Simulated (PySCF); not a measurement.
# C4H2F3N3 (SMILES FC(F)(F)c1ccnnn1): what the fields show

```xyz
12

F    -2.0681   -0.1184   -1.5886
C    -1.7998    0.1151   -0.2946
F    -2.2842   -0.9352    0.3895
F    -2.4988    1.1824    0.0743
C    -0.3099    0.2691   -0.0694
C     0.5025   -0.8329    0.1713
C     1.8455   -0.5146    0.3499
N     2.2676    0.7388    0.2734
N     1.4446    1.6971    0.0279
N     0.1844    1.4991   -0.1393
H     0.1191   -1.8394    0.2218
H     2.5982   -1.2618    0.5577
```

Geometry: GFN2-xTB.

Theory: CAM-B3LYP/def2-SVPD, SCF density, gas phase (PySCF).

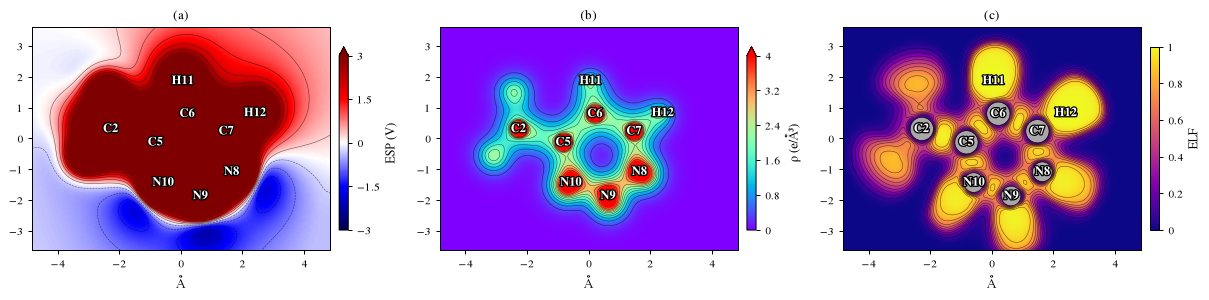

Figure 1. (a) electrostatic potential; (b) total electron density; (c) electron localisation function on the plane of atoms N8, N9 and N10. Grey discs cover the atomic cores in the ELF map.

> Interpret the plot.

- Atoms in the plane: C, N and H.
- N–N (1.29 Å): ρ at the midpoint is about 2.9 e/Å³; the ELF peaks at about 0.90 between the atoms; a covalent bond.
- C–N (1.32 Å): the density is about 2.6 e/Å³ at the midpoint; the ELF peaks at about 0.95 between the atoms; localised, covalent bonding.
- C–C (1.39 Å): the density is about 2.1 e/Å³ at the midpoint; the ELF peaks at about 0.95 between the atoms: localised, covalent bonding.
- C–H (1.08 Å): the density is about 2.1 e/Å³ at the midpoint; the ELF climbs to about 1 towards the hydrogen, as it does in any bond to H; an ordinary covalent bond to hydrogen.
- C–C (1.51 Å): the density is about 1.8 e/Å³ at the midpoint; the ELF peaks at about 1 between the atoms: a shared electron pair.
- The ELF also peaks beside N9, N10, N8, F4 and F3, away from the bonds: lone-pair regions.
- In this plane, outside the dense part of the molecule, the potential is most negative (−2.2 V) near N9.

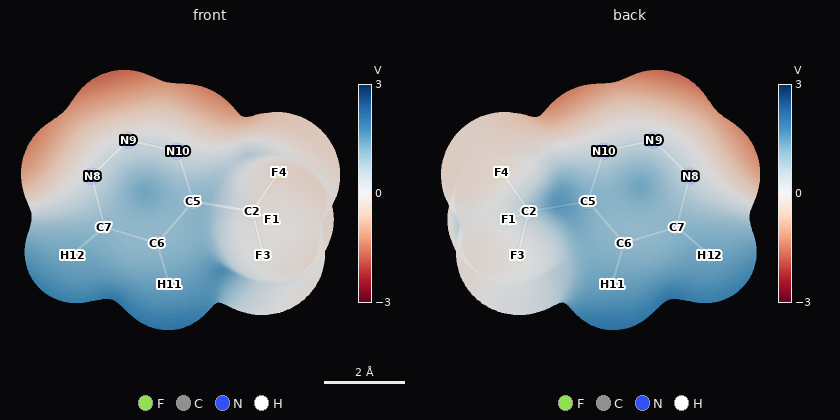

Figure 2. The molecular electrostatic potential painted on the density surface at 0.002 e/bohr³, seen from the front and from behind; red is negative and blue positive.

> Which sites attract a positive test charge, and which a negative one?

A positive charge is drawn to the negative regions and a negative charge to the positive ones. The most negative region (about −1.6 V, or −37 kcal/mol for a unit charge) lies over N9, the most positive (about +2.0 V, or +46 kcal/mol for a unit charge) over C6, C7 and H11. N9 is a likely acceptor of a hydrogen bond.

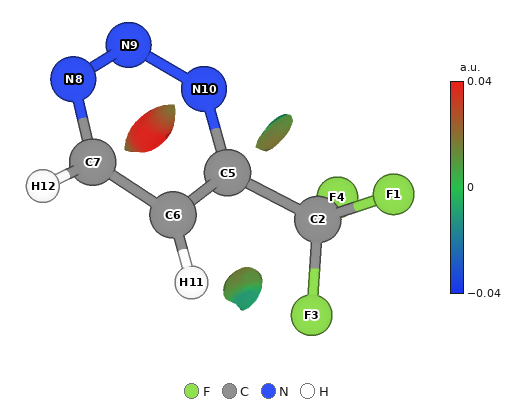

Figure 3. Non-covalent interaction (NCI) plot: the surface where the reduced density gradient is 0.6, for densities under 0.05 a.u., coloured by sign(λ₂)ρ; seen at a tilt.

> What holds or crowds the atoms apart from the covalent bonds?

Between N10 and C5 on one side and F4 and C2 on the other: a weak contact (green); between F3 and C2 on one side and C6 and H11 on the other: a weak contact (green); inside the ring or cage of C5, C6, C7, N8, N9 and N10: steric crowding (red).

The TDDFT CAM-B3LYP/def2-SVPD run behind this (12 atoms in its input) needed 60 s of wall time on one thread of Arm Neoverse V1, with a peak memory of 1 GiB. The host was shared with other jobs, which can slow a run.
